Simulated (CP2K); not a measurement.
**C2H5ClO2Si (SMILES O=COC[SiH2]Cl) at GFN1-xTB**

What is the energy difference between two shapes of C2H5ClO2Si at GFN1-xTB? 

The calculation is run with CP2K 2026.2.

1 further run of the same task is left out (it didn't finish).

### Step 1. The structure to begin with

C2H5ClO2Si: 11 atoms, total charge 0, spin state singlet. As SMILES, `O=COC[SiH2]Cl`. Geometry: a rough force-field guess. This is one conformer, not always the lowest.

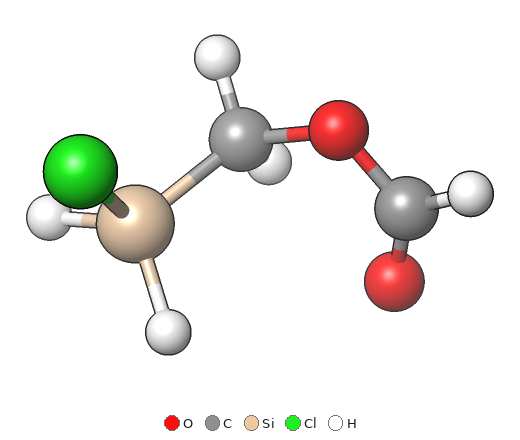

Viewed from a chosen angle; oxygen red, carbon grey, silicon light orange, chlorine green, hydrogen white.

### Step 2. Energy and gradient at GFN1-xTB

Input file molecule.xyz:

```xyz
11

O     -1.710200     1.310200    -0.432700
C     -1.571600     1.028400     0.715100
O     -0.853700    -0.017800     1.125900
C     -0.148600    -0.812000     0.086800
Si     1.363200    -0.228000    -0.718900
Cl     2.817500    -0.039900     0.735200
H     -1.952500     1.561300     1.594300
H     -0.938600    -1.001700    -0.688500
H     -0.014500    -1.778900     0.593100
H      1.225900     1.119600    -1.305400
H      1.848500    -1.198100    -1.684200
```

Input file run.py:

```python
import numpy as np
from ase.io import read
from ase.calculators.cp2k import CP2K

atoms = read("molecule.xyz")
atoms.set_cell([20.8, 19.3, 19.3])
atoms.center()
cp2k_input = """
&FORCE_EVAL
  METHOD QUICKSTEP
  &DFT
    # Quickstep
    &QS
      METHOD XTB
      EPS_DEFAULT 1.0E-10
      &XTB
        GFN_TYPE 1
        CHECK_ATOMIC_CHARGES F
      &END XTB
    &END QS
    # isolated system
    &POISSON
      PERIODIC NONE
      POISSON_SOLVER ANALYTIC
    &END POISSON
    &SCF
      SCF_GUESS ATOMIC
      EPS_SCF 1.0E-07
      MAX_SCF 80
      ADDED_MOS 4
      &DIAGONALIZATION
        ALGORITHM STANDARD
      &END DIAGONALIZATION
      &MIXING
        METHOD DIRECT_P_MIXING
        ALPHA 0.4
      &END MIXING
    &END SCF
    &PRINT
      &MOMENTS
        PERIODIC F
        REFERENCE COM
        MAX_MOMENT 1
      &END MOMENTS
      &MO ON
        ENERGIES T
        OCCUPATION_NUMBERS T
        NDIGITS 6
        &EACH
          QS_SCF 0
        &END EACH
        ADD_LAST NUMERIC
      &END MO
      &HIRSHFELD OFF
      &END HIRSHFELD
    &END PRINT
  &END DFT
  # atoms, cell and kinds
  &SUBSYS
  &END SUBSYS
&END FORCE_EVAL
"""
calculator = CP2K(command="cp2k.psmp -s", label="calc", inp=cp2k_input, basis_set=None, basis_set_file=None, potential_file=None, pseudo_potential=None, xc=None, cutoff=None, max_scf=None, charge=None, uks=False,
            force_eval_method=None, print_level="LOW", poisson_solver=None, stress_tensor=False)
atoms.calc = calculator
e = atoms.get_potential_energy()
f = atoms.get_forces()
print(f"energy = {e:.6f} eV")
print("forces (eV/angstrom):")
for s, v in zip(atoms.get_chemical_symbols(), f):
    print(f"{s:2s} {v[0]:10.5f} {v[1]:10.5f} {v[2]:10.5f}")
```

Run with:

```
$ OMP_NUM_THREADS=1 python run.py
```

Output:

```text
energy = -612.168421 eV
forces (eV/angstrom):
O    -0.25802    0.52348   -0.74848
C     1.00335   -1.07035    0.48081
O     0.48484    0.20390   -0.26239
C    -3.06822   -0.70529    0.78866
Si    2.57562    1.66676    0.09906
Cl   -0.59271   -0.07532   -0.71563
H    -0.29174    0.16424    0.04952
H     0.29872   -0.09821    0.26168
H     0.04766   -0.13786   -0.02604
H    -0.01225   -0.48881    0.05215
H    -0.18725    0.01746    0.02065
```

calc.out:

```text
CP2K| version string:                                       CP2K version 2026.2
 CP2K| Input file name                                                  calc.inp

 GLOBAL| Basis set file name                                           BASIS_SET
 GLOBAL| Potential file name                                           POTENTIAL
 GLOBAL| Coordinate file name                                      __STD_INPUT__
 GLOBAL| Method name                                                        CP2K
 GLOBAL| Project name                                                       calc
 GLOBAL| Run type                                                   ENERGY_FORCE
 GLOBAL| FFT library                                                       FFTW3
 GLOBAL| Diagonalization library                                       ScaLAPACK
 GLOBAL| Global print level                                                  LOW
 GLOBAL| Total number of message passing processes                             1
 GLOBAL| Number of threads for this process                                    1
 GLOBAL| CPU model name                                                  UNKNOWN

 GENERATE|  Preliminary Number of Bonds generated:                             0
 GENERATE|  Achieved consistency in connectivity generation.

[... 3 lines left out ...]
 *** WARNING in qs_kind_types.F:2330 :: Information provided in the input ***
[... 5 lines left out ...]
 *** WARNING in qs_kind_types.F:2330 :: Information provided in the input ***
[... 46 lines left out ...]
  Step     Update method      Time    Convergence         Total energy    Change
[... 20 lines left out ...]
  Core Hamiltonian energy:                                    -22.73331273936407
[... 1 line left out ...]
  Electronic energy:                                            0.07567181774187
[... 1 line left out ...]
  Dispersion energy:                                           -0.00432504900859
[... 4 lines left out ...]
 TB_DIPOLE| Dipole type                                             non-periodic
[... 1 line left out ...]
 TB_DIPOLE| Moment [a.u.]           0.23636309      -0.58095813       0.19196357
[... 1 line left out ...]
 TB_DIPOLE| Derivative [a.u.]       0.00000000       0.00000000       0.00000000
[... 39 lines left out ...]
 -------------------------------------------------------------------------------
```

Wall time 1.6 s (1 thread of Arm Neoverse N1, shared host); peak memory 0.15 GiB.

### Step 3. The distorted shape, same level

Input file molecule.xyz:

```xyz
11

O     -1.607586     1.249735    -0.511363
C     -1.581950     1.076055     0.591010
O     -0.910458    -0.037381     1.159205
C     -0.188955    -0.793681     0.094820
Si     1.522980    -0.166361    -0.738979
Cl     2.800883    -0.021089     0.628166
H     -2.065381     1.361820     1.527592
H     -0.878884    -0.932273    -0.674178
H     -0.030302    -1.796304     0.649560
H      1.371758     1.087856    -1.341422
H      1.869884    -1.251269    -1.559985
```

Input file job.py:

```python
import numpy as np
from ase.io import read
from ase.calculators.cp2k import CP2K

atoms = read("molecule.xyz")
atoms.set_cell([20.9, 19.2, 19.1])
atoms.center()
cp2k_input = """
&FORCE_EVAL
 METHOD QUICKSTEP
 &DFT
  CHARGE 0
  MULTIPLICITY 1
  &QS
   METHOD XTB
   EPS_DEFAULT 1.0E-10
   &XTB
    GFN_TYPE 1
    CHECK_ATOMIC_CHARGES F
   &END XTB
  &END QS
  &POISSON
   PERIODIC NONE
   POISSON_SOLVER ANALYTIC
  &END POISSON
  &SCF
   SCF_GUESS ATOMIC
   EPS_SCF 1.0E-07
   MAX_SCF 80
   ADDED_MOS 4
   &DIAGONALIZATION
    ALGORITHM STANDARD
   &END DIAGONALIZATION
   &MIXING
    METHOD DIRECT_P_MIXING
    ALPHA 0.4
   &END MIXING
  &END SCF
  &PRINT
   &MOMENTS
    PERIODIC F
    REFERENCE COM
    MAX_MOMENT 1
   &END MOMENTS
   &MO ON
    ENERGIES T
    OCCUPATION_NUMBERS T
    NDIGITS 6
    &EACH
     QS_SCF 0
    &END EACH
    ADD_LAST NUMERIC
   &END MO
   &HIRSHFELD OFF
   &END HIRSHFELD
  &END PRINT
 &END DFT
 &SUBSYS
 &END SUBSYS
&END FORCE_EVAL
"""
calc = CP2K(command="cp2k.psmp -s", label="job", inp=cp2k_input, basis_set=None, basis_set_file=None, potential_file=None, pseudo_potential=None, xc=None, cutoff=None, max_scf=None, charge=None, uks=False,
            force_eval_method=None, print_level="LOW", poisson_solver=None, stress_tensor=False)
atoms.calc = calc
e = atoms.get_potential_energy()
f = atoms.get_forces()
print(f"energy = {e:.6f} eV")
print("forces (eV/angstrom):")
for s, v in zip(atoms.get_chemical_symbols(), f):
    print(f"{s:2s} {v[0]:10.5f} {v[1]:10.5f} {v[2]:10.5f}")
```

Run with:

```
$ OMP_NUM_THREADS=1 python job.py
```

Output:

```text
energy = -611.114369 eV
forces (eV/angstrom):
O    -0.41206    2.45879   -7.72935
C     1.19557   -4.89266    9.37338
O     0.74329    1.06100   -2.31947
C     1.52665   -0.62987    2.56696
Si   -3.66502   -0.63168   -0.83006
Cl    3.18167    0.43334    3.24800
H    -0.82744    1.71043   -0.36849
H    -1.51122   -0.67713   -1.39766
H    -0.05700    1.03567   -1.01561
H    -0.24411    0.73007   -0.69551
H     0.06967   -0.59795   -0.83219
```

job.out:

```text
CP2K| version string:                                       CP2K version 2026.2
 CP2K| Input file name                                                   job.inp

 GLOBAL| Basis set file name                                           BASIS_SET
 GLOBAL| Potential file name                                           POTENTIAL
 GLOBAL| Coordinate file name                                      __STD_INPUT__
 GLOBAL| Method name                                                        CP2K
 GLOBAL| Project name                                                        job
 GLOBAL| Run type                                                   ENERGY_FORCE
 GLOBAL| FFT library                                                       FFTW3
 GLOBAL| Diagonalization library                                       ScaLAPACK
 GLOBAL| Global print level                                                  LOW
 GLOBAL| Total number of message passing processes                             1
 GLOBAL| Number of threads for this process                                    1
 GLOBAL| CPU model name                                                  UNKNOWN

 GENERATE|  Preliminary Number of Bonds generated:                             0
 GENERATE|  Achieved consistency in connectivity generation.

[... 3 lines left out ...]
 *** WARNING in qs_kind_types.F:2330 :: Information provided in the input ***
[... 5 lines left out ...]
 *** WARNING in qs_kind_types.F:2330 :: Information provided in the input ***
[... 46 lines left out ...]
  Step     Update method      Time    Convergence         Total energy    Change
[... 22 lines left out ...]
  Core Hamiltonian energy:                                    -22.74580641416831
[... 1 line left out ...]
  Electronic energy:                                            0.07285865500397
[... 1 line left out ...]
  Dispersion energy:                                           -0.00433380304348
[... 4 lines left out ...]
 TB_DIPOLE| Dipole type                                             non-periodic
[... 1 line left out ...]
 TB_DIPOLE| Moment [a.u.]           0.53931889      -0.10470695       0.14134487
[... 1 line left out ...]
 TB_DIPOLE| Derivative [a.u.]       0.00000000       0.00000000       0.00000000
[... 39 lines left out ...]
 -------------------------------------------------------------------------------
```

Wall time 1.6 s (1 thread of Arm Neoverse N1, shared host); peak memory 0.15 GiB.

### Step 4. Summary of results

Level: GFN1-xTB.

| quantity | value |
| --- | --- |
| first shape: total energy | -22.49678 Eh |
| first shape: dipole moment (from atomic charges alone) | 1.67 D |
| first shape: HOMO energy | -12.30 eV |
| first shape: LUMO energy | -7.08 eV |
| first shape: HOMO–LUMO gap | 5.21 eV |
| first shape: dispersion energy | -11.36 kJ/mol |
| distorted shape: total energy | -22.45804 Eh |
| distorted shape: dipole moment (from atomic charges alone) | 1.44 D |
| distorted shape: HOMO energy | -11.56 eV |
| distorted shape: LUMO energy | -6.71 eV |
| distorted shape: HOMO–LUMO gap | 4.84 eV |
| distorted shape: dispersion energy | -11.38 kJ/mol |
| energy change with the atoms displaced | 1.054 eV |

With the atoms displaced the energy rises by 1.05 eV (24 kcal/mol). The first shape isn't relaxed at this level, so the change isn't measured from a minimum. The dipole (first shape) comes from point charges on the atoms alone, without atomic dipoles, so it is partial. The dipole (distorted shape) comes from point charges on the atoms alone, without atomic dipoles, so it is partial.
